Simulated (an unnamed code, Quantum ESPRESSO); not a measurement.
# W(110), 3 layers, 2×2 cell, C on a longbridge site: simulated STM images, part 2 of 4

Aim: filled- and empty-state images of W(110), 3 layers, 2×2 cell, C on a longbridge site in the Tersoff-Hamann picture.

Quantum ESPRESSO 7.5; plane-wave DFT, LDA, GBRV ultrasoft pseudopotentials; geometry and cross-check by the unnamed code with PAW datasets.

So far. Step 2 (Relaxation with the unnamed code): The relaxation lowers the energy by 171 meV an atom. Held were the atoms numbered 1, 2, 3 and 4; the forces quoted are those on the free ones.

## 3. Ground state

The faces differ, yet the run goes without a dipole correction: the window maps sit close to the surface, but its vacuum levels are no clean work functions.

Level of this step: plane-wave DFT, LDA, GBRV ultrasoft pseudopotentials (Quantum ESPRESSO 7.5).

File scf.in:

```
&control
  prefix = 'scf'
  outdir = './out'
  pseudo_dir = './pseudo'
  calculation = 'scf'
  tprnfor = .true.
/
&system
  ibrav = 0
  nat = 13
  ntyp = 2
  ecutwfc = 40
  ecutrho = 200
  occupations = 'smearing'
  smearing = 'gaussian'
  degauss = 0.01
/
&electrons
  conv_thr = 1e-07
  mixing_beta = 0.4
  electron_maxstep = 120
  mixing_mode = 'local-TF'
/
ATOMIC_SPECIES
  W   183.8400  w_lda_v1.2.uspp.F.UPF
  C   12.0110  c_lda_v1.2.uspp.F.UPF
CELL_PARAMETERS angstrom
  4.46891485710000 -3.16000000000000 0.00000000000000
  4.46891485710000 3.16000000000000 0.00000000000000
  0.00000000000000 0.00000000000000 21.46891485710000
ATOMIC_POSITIONS crystal
  W   0.000000000000 0.000000000000 0.349342295600
  W   0.000000000000 0.500000000000 0.349342295600
  W   0.500000000000 0.000000000000 0.349342295600
  W   0.500000000000 0.500000000000 0.349342295600
  W   0.250000000000 0.250000000000 0.450312039505
  W   0.250000000000 0.750000000000 0.453194698003
  W   0.750000000000 0.250000000000 0.453194698003
  W   0.750000000000 0.750000000000 0.448585726691
  W   0.007429840615 0.007429840615 0.556153662438
  W   -0.013551026171 0.513551026171 0.555642695480
  W   0.513551026171 -0.013551026171 0.555642695480
  W   0.492570159385 0.492570159385 0.556153662438
  C   0.250000000000 0.250000000000 0.606211964562
K_POINTS automatic
  4 4 1 0 0 0
```

On the command line:

```console
$ OMP_NUM_THREADS=1 mpirun -n 4 pw.x -nk 1 -in scf.in > scf.out
```

The program printed:

```text
Program PWSCF v.7.5 starts
[citation notice left out]

     Parallel version (MPI & OpenMP), running on       4 processor cores
     Number of MPI processes:                 4
     Threads/MPI process:                     1

     MPI processes distributed on     1 nodes
[...]
Current dimensions of program PWSCF are:
     Max number of different atomic species (ntypx) = 10
     Max number of k-points (npk) =  40000
     Max angular momentum in pseudopotentials (lmaxx) =  4
     Message from routine setup:
     using ibrav=0 with symmetry is DISCOURAGED, use correct ibrav instead

     R & G space division:  proc/nbgrp/npool/nimage =       4
     Subspace diagonalization in iterative solution of the eigenvalue problem:
     a serial algorithm will be used

     Parallelization info
     --------------------
     sticks:   dense  smooth     PW     G-vecs:    dense   smooth      PW
     Min         401     319     90                48866    34928    5247
     Max         402     320     91                48871    34929    5250
     Sum        1605    1279    363               195475   139713   20993

     Using Slab Decomposition

     bravais-lattice index     =            0
     lattice parameter (alat)  =      10.3430  a.u.
     unit-cell volume          =    4091.9079 (a.u.)^3
     number of atoms/cell      =           13
     number of atomic types    =            2
     number of electrons       =       172.00
     number of Kohn-Sham states=          103
     kinetic-energy cutoff     =      40.0000  Ry
     charge density cutoff     =     200.0000  Ry
     scf convergence threshold =      1.0E-07
     mixing beta               =       0.4000
     number of iterations used =            8  local-TF  mixing
     Exchange-correlation= SLA  PZ   NOGX NOGC
                           (   1   1   0   0   0   0   0)

     celldm(1)=  10.343001  celldm(2)=   0.000000  celldm(3)=   0.000000
     celldm(4)=   0.000000  celldm(5)=   0.000000  celldm(6)=   0.000000

     crystal axes: (cart. coord. in units of alat)
               a(1) = (   0.816497  -0.577350   0.000000 )
               a(2) = (   0.816497   0.577350   0.000000 )
               a(3) = (   0.000000   0.000000   3.922495 )

     reciprocal axes: (cart. coord. in units 2 pi/alat)
               b(1) = (  0.612372 -0.866025  0.000000 )
               b(2) = (  0.612372  0.866025 -0.000000 )
               b(3) = ( -0.000000  0.000000  0.254940 )

     PseudoPot. # 1 for W  read from file:
     ./pseudo/w_lda_v1.2.uspp.F.UPF
     Pseudo is Ultrasoft + core correction, Zval = 14.0
     Generated by new atomic code, or converted to UPF format
     Using radial grid of  923 points,  8 beta functions with:
                l(1) =   0
                l(2) =   0
                l(3) =   0
                l(4) =   1
                l(5) =   1
                l(6) =   2
                l(7) =   2
                l(8) =   3
     Q(r) pseudized with  6 coefficients,  rinner =    1.350   1.350   1.350
                                                       1.350   1.350   1.350
                                                       1.350

     PseudoPot. # 2 for C  read from file:
     ./pseudo/c_lda_v1.2.uspp.F.UPF
     Pseudo is Ultrasoft + core correction, Zval =  4.0
     Generated by new atomic code, or converted to UPF format
     Using radial grid of  721 points,  4 beta functions with:
                l(1) =   0
                l(2) =   0
                l(3) =   1
                l(4) =   1
     Q(r) pseudized with  8 coefficients,  rinner =    1.100   1.100   1.100

     atomic species   valence    mass     pseudopotential
     W                14.00   183.84000     W ( 1.00)
     C                 4.00    12.01100     C ( 1.00)

      4 Sym. Ops. (no inversion) found ( 2 have fractional translation)

   Cartesian axes

     site n.     atom                  positions (alat units)
         1        W      tau(   1) = (   0.0000000   0.0000000   1.3702934  )
         2        W      tau(   2) = (   0.4082483   0.2886751   1.3702934  )
         3        W      tau(   3) = (   0.4082483  -0.2886751   1.3702934  )
         4        W      tau(   4) = (   0.8164966   0.0000000   1.3702934  )
         5        W      tau(   5) = (   0.4082483   0.0000000   1.7663467  )
         6        W      tau(   6) = (   0.8164966   0.2886751   1.7776539  )
         7        W      tau(   7) = (   0.8164966  -0.2886751   1.7776539  )
         8        W      tau(   8) = (   1.2247449   0.0000000   1.7595752  )
         9        W      tau(   9) = (   0.0121329   0.0000000   2.1815099  )
        10        W      tau(  10) = (   0.4082483   0.3043225   2.1795056  )
        11        W      tau(  11) = (   0.4082483  -0.3043225   2.1795056  )
        12        W      tau(  12) = (   0.8043637  -0.0000000   2.1815099  )
        13        C      tau(  13) = (   0.4082483   0.0000000   2.3778633  )

     number of k points=     7  Gaussian smearing, width (Ry)=  0.0100
                       cart. coord. in units 2pi/alat
        k(    1) = (   0.0000000   0.0000000   0.0000000), wk =   0.1250000
        k(    2) = (   0.1530931   0.2165064   0.0000000), wk =   0.5000000
        k(    3) = (  -0.3061862  -0.4330127   0.0000000), wk =   0.2500000
        k(    4) = (   0.3061862   0.0000000   0.0000000), wk =   0.2500000
        k(    5) = (  -0.1530931  -0.6495191   0.0000000), wk =   0.5000000
        k(    6) = (   0.0000000  -0.4330127   0.0000000), wk =   0.2500000
        k(    7) = (  -0.6123724   0.0000000   0.0000000), wk =   0.1250000

     Dense  grid:   195475 G-vectors     FFT dimensions: (  48,  48, 192)

     Smooth grid:   139713 G-vectors     FFT dimensions: (  48,  48, 180)

     Initial potential from superposition of free atoms

     starting charge     170.7967, renormalised to     172.0000

     negative rho (up, down):  7.494E-01 0.000E+00
     Starting wfcs are  160 randomized atomic wfcs

     Self-consistent Calculation

     iteration #  1     ecut=    40.00 Ry     beta= 0.40
     Davidson diagonalization with overlap
     ethr =  1.00E-02,  avg # of iterations =  2.0

     negative rho (up, down):  7.455E-01 0.000E+00

     total energy              =   -1921.47506041 Ry
     estimated scf accuracy    <       2.06393593 Ry

[...]
-34.8148 -34.7539 -34.6902 -34.6471 -34.6372 -34.6109 -34.5870 -34.5412
   -34.5294 -34.5098 -34.4825 -34.3094 -34.2638 -34.2432 -34.2300 -34.2192
   -34.2120 -34.2043 -34.1126 -34.0838 -34.0557 -34.0452 -34.0341 -33.9607
    -7.2927  -4.9020  -2.7967  -2.3310  -2.2988  -2.1423  -2.1152  -2.0205
    -1.9464  -1.6068  -1.3923  -1.2399  -0.8744  -0.8059   0.1689   0.1941
     0.2797   0.3133   0.3632   0.4459   0.4485   0.8080   1.0892   1.3108
     1.3604   1.7150   2.0521   2.0906   2.2091   2.3112   2.5457   2.7978
     3.1383   3.5764   3.7656   4.1538   4.1802   4.2855   4.5281   4.7956
     5.0181   5.1032   5.1159   5.3155   5.3482   5.6574   5.7074   5.7360
     5.8247   5.8386   5.8459   5.8792   6.0095   6.0161   6.2105

          k = 0.1531 0.2165 0.0000 ( 17514 PWs)   bands (ev):

   -70.5666 -70.5039 -70.4983 -70.4856 -70.4682 -70.4474 -70.4285 -70.4139
   -70.3600 -70.3474 -70.3314 -70.3081 -35.3665 -35.3198 -35.2914 -35.2571
   -35.2048 -35.1495 -35.0828 -35.0495 -35.0151 -34.9484 -34.9294 -34.9074
   -34.8475 -34.7911 -34.7215 -34.6823 -34.6627 -34.6181 -34.5945 -34.5149
   -34.5038 -34.4913 -34.4308 -34.4032 -34.3337 -34.2936 -34.2852 -34.2633
   -34.2508 -34.2213 -34.1596 -34.1542 -34.1247 -34.0958 -34.0432 -34.0134
    -7.0842  -4.4436  -2.4650  -2.3545  -2.0506  -1.7545  -1.6923  -1.6688
    -1.5846  -1.3587  -1.2138  -0.9501  -0.5724  -0.3583   0.0261   0.3290
     0.4065   0.4977   0.5402   0.5776   0.6932   0.8953   1.0068   1.2381
     1.3270   1.5227   1.6394   1.6756   1.9680   2.2680   2.4246   2.5506
     2.8769   3.1580   3.1932   3.2208   3.4694   3.5712   3.9302   4.1977
     4.4429   4.7387   4.9201   5.0030   5.0802   5.2523   5.2942   5.3916
     5.5833   5.6743   5.7390   5.7997   5.8570   6.0452   6.1018

          k =-0.3062-0.4330 0.0000 ( 17472 PWs)   bands (ev):

   -70.5391 -70.5306 -70.4934 -70.4868 -70.4598 -70.4536 -70.4194 -70.4193
   -70.3593 -70.3534 -70.3236 -70.3215 -35.2821 -35.2733 -35.1713 -35.1354
   -35.1158 -35.1100 -35.0410 -35.0366 -35.0304 -35.0192 -34.8367 -34.8221
   -34.7710 -34.7666 -34.6907 -34.6588 -34.6374 -34.6190 -34.5972 -34.5620
   -34.5361 -34.5344 -34.5303 -34.4954 -34.4157 -34.4000 -34.3088 -34.3081
   -34.2861 -34.2730 -34.2652 -34.2459 -34.1351 -34.1131 -34.0404 -34.0388
    -6.8570  -3.4875  -3.2614  -2.0913  -1.4938  -1.2061  -1.0376  -1.0278
    -0.9938  -0.9559  -0.8058  -0.5648  -0.4673  -0.1165   0.0669   0.1100
     0.4616   0.5906   0.5937   0.6315   0.7250   0.8783   1.0114   1.0716
     1.3653   1.3744   1.6263   1.6722   1.9326   2.0936   2.1722   2.2096
     2.3584   2.6628   2.6774   2.7144   2.8181   2.8449   3.6897   3.7959
     4.0153   4.0441   4.3018   4.3217   4.6492   5.1233   5.1551   5.2260
     5.3058   5.3994   5.4029   5.4210   5.5643   5.7073   5.7962

          k = 0.3062 0.0000 0.0000 ( 17483 PWs)   bands (ev):

   -70.5614 -70.5010 -70.4868 -70.4816 -70.4763 -70.4561 -70.4233 -70.4138
   -70.3591 -70.3542 -70.3325 -70.3137 -35.3058 -35.2938 -35.2475 -35.2299
   -35.1717 -35.1190 -35.0323 -34.9744 -34.9495 -34.9126 -34.9009 -34.8660
   -34.8032 -34.7596 -34.6738 -34.6655 -34.6429 -34.6279 -34.6026 -34.5540
   -34.5458 -34.4971 -34.4707 -34.3720 -34.3694 -34.3368 -34.3174 -34.3078
   -34.2793 -34.2455 -34.2391 -34.2008 -34.1659 -34.1485 -34.1424 -34.1201
    -7.0877  -4.2627  -2.2509  -1.9482  -1.8893  -1.8089  -1.7735  -1.4226
    -1.3989  -1.2433  -1.1629  -0.6080  -0.4264  -0.4252   0.0932   0.2508
     0.5696   0.6078   0.6580   0.7408   1.0323   1.1567   1.2001   1.5321
     1.5374   1.6256   1.9384   2.0126   2.0149   2.3306   2.4709   2.8146
     2.8515   2.9261   3.1585   3.2405   3.2484   3.4890   3.6498   4.0770
     4.0863   4.2120   4.3547   4.4443   4.6056   4.8199   4.9571   5.0424
     5.3214   5.6261   5.7517   5.8830   5.9202   6.1287   6.2052

          k =-0.1531-0.6495 0.0000 ( 17469 PWs)   bands (ev):

   -70.5369 -70.5150 -70.4971 -70.4836 -70.4651 -70.4586 -70.4173 -70.4135
   -70.3634 -70.3562 -70.3278 -70.3255 -35.2292 -35.1691 -35.1273 -35.1060
   -35.0953 -35.0603 -35.0537 -34.9696 -34.9265 -34.9170 -34.8270 -34.8122
   -34.7347 -34.7156 -34.6858 -34.6679 -34.6447 -34.6301 -34.5941 -34.5845
   -34.5635 -34.5577 -34.5417 -34.4859 -34.4277 -34.3837 -34.3714 -34.3591
   -34.3382 -34.3000 -34.2859 -34.2543 -34.2400 -34.2211 -34.1570 -34.1373
    -6.8748  -3.3463  -2.5515  -1.8813  -1.6904  -1.1882  -0.9565  -0.8786
    -0.8333  -0.7399  -0.6274  -0.3304  -0.2367   0.0730   0.2155   0.2491
     0.5747   0.6243   0.7179   0.7811   0.7994   0.8801   1.1644   1.2581
     1.4669   1.5295   1.7167   1.7960   1.9437   2.1571   2.1620   2.1988
     2.3865   2.5160   2.6989   2.7254   2.8837   3.2151   3.4124   3.5118
     3.7406   3.8258   3.8689   4.1974   4.2941   4.4000   4.6540   4.7397
     4.8112   5.0811   5.3642   5.5928   5.8132   5.9077   6.0210

          k = 0.0000-0.4330 0.0000 ( 17484 PWs)   bands (ev):

   -70.5483 -70.5099 -70.5009 -70.4911 -70.4663 -70.4464 -70.4260 -70.4111
   -70.3637 -70.3497 -70.3313 -70.3151 -35.2239 -35.2090 -35.2036 -35.1837
   -35.1278 -35.1144 -35.0818 -34.9862 -34.9713 -34.9529 -34.9325 -34.8670
   -34.8585 -34.8055 -34.7737 -34.7288 -34.6660 -34.6564 -34.5993 -34.5450
   -34.5073 -34.4528 -34.3867 -34.3795 -34.3745 -34.3650 -34.3503 -34.3019
   -34.2898 -34.2546 -34.2047 -34.1869 -34.1696 -34.1582 -34.1186 -34.1166
    -6.8640  -3.7410  -2.3220  -2.1695  -1.7146  -1.6367  -1.3519  -0.9612
    -0.9555  -0.8127  -0.7913  -0.6182  -0.0817   0.0269   0.1064   0.1555
     0.4218   0.5140   0.6283   0.7385   0.7485   0.8885   0.8944   0.9958
     1.0649   1.1966   1.3749   1.4492   1.7601   1.8411   1.9245   2.0092
     2.1633   2.3074   2.4389   2.5948   2.8783   3.5538   3.8064   3.8489
     4.2308   4.5080   4.6189   4.7067   4.7547   5.0693   5.0748   5.3509
     5.5230   5.6627   5.7778   5.8714   5.9153   5.9458   6.1612

[...]
the Fermi energy is     3.5428 ev

!    total energy              =   -1921.31632287 Ry
     estimated scf accuracy    <       0.00000003 Ry
     smearing contrib. (-TS)   =      -0.00684427 Ry
     internal energy E=F+TS    =   -1921.30947860 Ry

     The total energy is F=E-TS. E is the sum of the following terms:
     one-electron contribution =  -12137.98216974 Ry
     hartree contribution      =    6056.13215625 Ry
     xc contribution           =    -494.94895074 Ry
     ewald contribution        =    4655.48948564 Ry

     convergence has been achieved in  17 iterations

     negative rho (up, down):  7.758E-01 0.000E+00

     Forces acting on atoms (cartesian axes, Ry/au):

     atom    1 type  1   force =     0.00246927   -0.00000000    0.02302507
     atom    2 type  1   force =    -0.00000000    0.00528878    0.02756831
     atom    3 type  1   force =    -0.00000000   -0.00528878    0.02756831
     atom    4 type  1   force =    -0.00246927    0.00000000    0.02302507
     atom    5 type  1   force =     0.00000000    0.00000000   -0.00306767
     atom    6 type  1   force =     0.00000000    0.00000000    0.00026023
     atom    7 type  1   force =     0.00000000    0.00000000    0.00026023
     atom    8 type  1   force =     0.00000000    0.00000000   -0.00310789
     atom    9 type  1   force =     0.00294727    0.00000000   -0.02118632
     atom   10 type  1   force =    -0.00000000   -0.00674220   -0.01477771
     atom   11 type  1   force =     0.00000000    0.00674220   -0.01477771
     atom   12 type  1   force =    -0.00294727   -0.00000000   -0.02118632
     atom   13 type  2   force =     0.00000000    0.00000000   -0.02360359

     Total force =     0.068320     Total SCF correction =     0.000512

[...]
=------------------------------------------------------------------------------=
   JOB DONE.
=------------------------------------------------------------------------------=
```

This step gave:

```
free energy             : -26140.8403 eV
energy at zero smearing : -26140.7937 eV
Fermi energy            : 3.543 eV
```

## 4. Electrostatic potential

The electrostatic potential (plot_num = 11) is written and averaged over planes.

File pot.in:

```
&inputpp
  prefix = 'scf'
  outdir = './out'
  filplot = 'pot.dat'
  plot_num = 11
/
```

On the command line:

```console
$ OMP_NUM_THREADS=1 mpirun -n 4 pp.x -in pot.in > pot.out
```

The program printed:

```text
[banner, memory and clock lines left out]
Program POST-PROC v.7.5 starts

          URL

     ./out/scf.save/

     IMPORTANT: XC functional enforced from input :
     Exchange-correlation= PZ
                           (   1   1   0   0   0   0   0)
     Any further DFT definition will be discarded
     Please, verify this is what you really want

     negative rho (up, down):  7.758E-01 0.000E+00

     Calling punch_plot, plot_num =  11
     Writing data to file  pot.dat
     Message from routine chdens:
     namelist plot not found or invalid, exiting
```

Read from the output:

```
slope of the potential above                                          : -0.03629 eV/Å
upper vacuum line continued to the top atoms, over the Fermi level    : 5.646 eV
slope of the potential below                                          : -0.03679 eV/Å
lower vacuum line continued to the bottom atoms, over the Fermi level : 5.064 eV
```

Electrostatic potential energy of an electron; zero at the Fermi level. Potential energy, planar mean against z:

```
z (Å)  potential energy, planar mean (eV)
    0                                5.34
    2                                5.27
    4                                5.18
    6                                3.20
    8                               -10.5
   10                               -13.6
   12                               -15.0
   14                                4.88
   16                                5.53
   18                                5.46
   20                                5.39
```

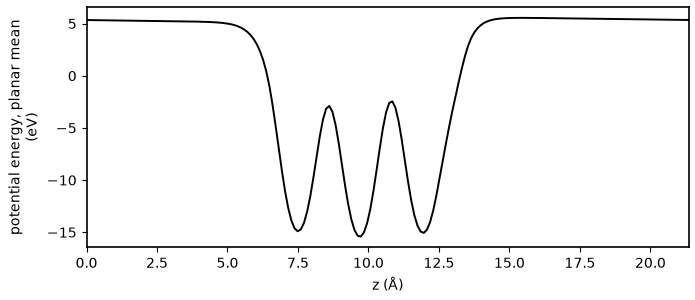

Potential energy, planar mean, plotted against z.

The vacuum slopes by 36 meV/Å, alike on both sides: the field of the images of an uncorrected polar slab, so these levels are no clean work functions.

[end of part 2 of 4]

[Logs are printed without paths, hosts, clocks, repeated set-up lines and the standing remarks that a program may print on its own settings, such as how far it seeks lower states.]

[Hosts, paths, dates, database ids (printed as entryN), source tags and the programs' standing remarks are cut or masked in the printed files.]

[Maps of the electrostatic potential energy from the unnamed code leave out the sawtooth potential of an applied field or a dipole correction, so their vacuum need not be flat; planar profiles and work functions include it.]
